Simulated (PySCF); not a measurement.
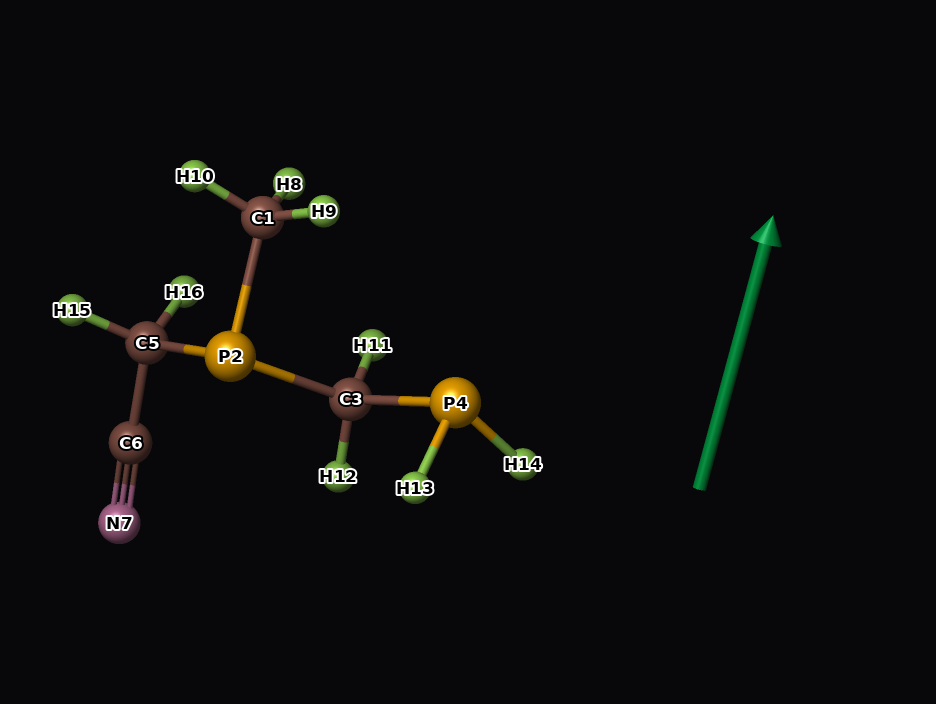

The arrow beside the molecule shows the direction of the dipole moment, from the negative to the positive end (its length means nothing). The geometry was computed by an optimisation with GFN2-xTB. No frequency run is at hand to confirm it as a minimum. Level of theory: B3LYP/def2-SVPD, gas phase (PySCF 2.14.0).

### Estimate the dipole moment.

3.82 D; it points from the side of N7 to the side of H8, H9, H10 (the outermost atoms at the two ends).

The geometry is semi-empirical. Around P such bond lengths and angles can be off by a tenth of an ångström or more and by several degrees, and values that hang on the shape move with them.

The TDDFT B3LYP/def2-SVPD run behind this (16 atoms in its input) took 1.8 min of wall time on one thread (processor not recorded).
